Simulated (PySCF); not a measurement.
**Atomic calculation for Bi⁻**

System: Bi⁻, configuration 1s2 2s2 2p6 3s2 3p6 3d10 4s2 4p6 4d10 4f14 5s2 5p6 5d10 6s2 6p4, multiplicity 3.
Method: unrestricted B3LYP, aug-cc-pwCVTZ-DK3 plus 1 even-tempered diffuse shell per l, spin-free X2C-1e, Gaussian nucleus (PySCF).

### The program's output (extracts)
```
damping factor = 0
level_shift factor = 0
DIIS = <class 'pyscf.scf.diis.CDIIS'>
diis_start_cycle = 1
diis_space = 10
diis_damp = 0
SCF conv_tol = 1e-09
SCF conv_tol_grad = None
number electrons alpha = 43  beta = 41
XC functionals = B3LYP
    P. J. Stephens, F. J. Devlin, C. F. Chabalowski, and M. J. Frisch.,  J. Phys. Chem. 98, 11623 (1994)
cycle= 1 E= -21533.6924934188  delta_E= -0.0212  |g|= 0.176  |ddm|= 0.945
cycle= 2 E= -21533.6932597724  delta_E= -0.000766  |g|= 0.124  |ddm|= 0.223
cycle= 3 E= -21533.6940647934  delta_E= -0.000805  |g|= 0.0149  |ddm|= 0.0731
cycle= 4 E= -21533.6941080206  delta_E= -4.32e-05  |g|= 0.00245  |ddm|= 0.0177
cycle= 5 E= -21533.6941141363  delta_E= -6.12e-06  |g|= 0.000753  |ddm|= 0.00891
cycle= 6 E= -21533.6941153302  delta_E= -1.19e-06  |g|= 0.00016  |ddm|= 0.00481
cycle= 7 E= -21533.6941153817  delta_E= -5.15e-08  |g|= 6.63e-06  |ddm|= 0.00118
cycle= 8 E= -21533.6941153817  delta_E= -8.73e-11  |g|= 1.03e-06  |ddm|= 5.01e-05
converged SCF energy = -21533.6941153817  <S^2> = 2.0063656  2S+1 = 3.0042407
```

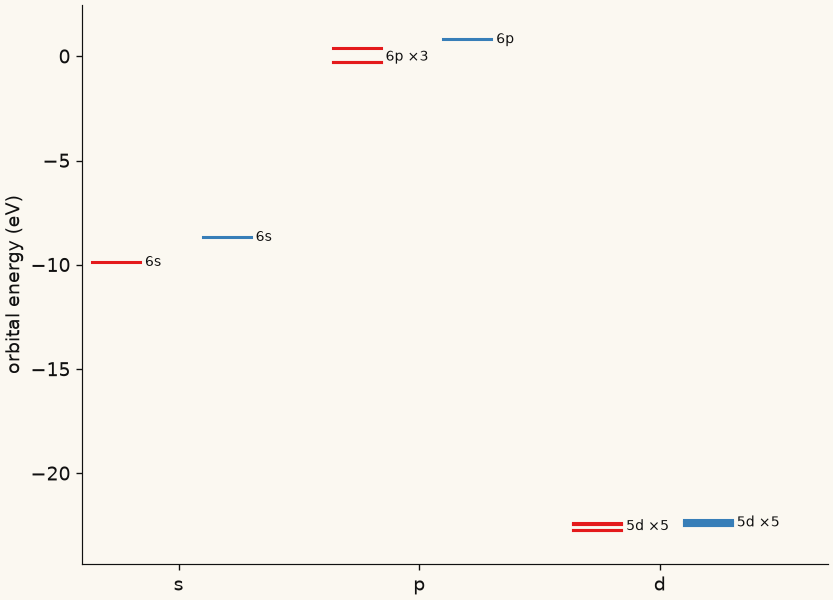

**Figure 1.** Orbital energies of the mean field, from the top down to −22.7 eV, by angular momentum, α spin at the left of each column and β at the right; ×n counts the orbitals under one label. The highest filled orbital is 6p β at 0.810 eV, the lowest empty one p β at 2.06 eV. A filled level above zero isn't a property of the atom (see the remarks).

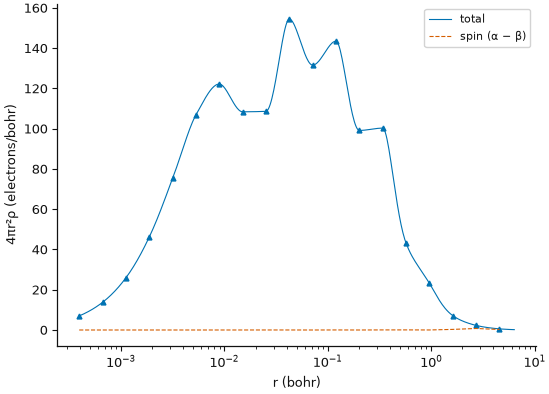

**Figure 2.** Spherically averaged radial density 4πr²ρ of the mean field and its spin part; markers are the stored points, which are sparse, and the line is a monotone interpolation between them. The largest stored value is 154 electrons/bohr at r = 0.042 bohr. Root-mean-square radii of the shells: 4f 0.482, 5s 0.882, 5p 1.01, 5d 1.33, 6s 2.38, 6p 3.85 bohr. That of 6p is set by the basis, since the level lies above zero.

### Input file
```python
from pyscf import gto, scf, dft, mp, cc
import basis_set_exchange as bse
mol = gto.M(atom="Bi 0 0 0", charge=-1, spin=2, symmetry="D2h",
            basis=gto.basis.parse(bse.get_basis("aug-cc-pwCVTZ-DK3", elements=["Bi"], fmt="nwchem", header=False, augment_diffuse=1)),
            nucmod="G")
mf = dft.UKS(mol, xc="B3LYP").sfx2c1e()
mf.irrep_nelec = {'Ag': (12, 12), 'B1g': (3, 3), 'B2g': (3, 3), 'B3g': (3, 3), 'Au': (1, 1), 'B1u': (7, 6), 'B2u': (7, 7), 'B3u': (7, 6)}
mf.kernel()
```

The script is an equivalent of what the driver set up; the driver started from orbitals of its own, so the log can be shorter than this script's would be, and it computed the properties (radii, ⟨L²⟩, response) afterwards. It held the occupations shell by shell, which the script's counts by irreducible representation don't always enforce.

The run was one of a batch that the task file lists, launched with:
```bash
OMP_NUM_THREADS=2 python <driver script> TASK.json OUT
```

### Results in brief

| quantity | value |
| --- | --- |
| outcome | converged; a filled orbital lies above zero |
| total energy | −21533.6941 hartree |
| ⟨S²⟩ | 2.006 |
| ⟨L²⟩ | 2.03 |
| SCF iterations | 8 |
| hardware | 2 threads of Arm Neoverse V2, 23 GiB of memory available, shared host |
| wall time | 7 s (CPU time 14 s) |

### Notes

The highest filled orbital (6p, 0.810 eV) lies above zero. That is common for anions, where the functional's self-interaction leaves the outer electrons unbound; only the finite basis holds them, so such levels depend on it. Radii and densities are those of the two-component orbitals, without the picture-change correction, so the innermost s shells come out slightly too small (about 1 % for 1s near Z = 40, more for heavier atoms).
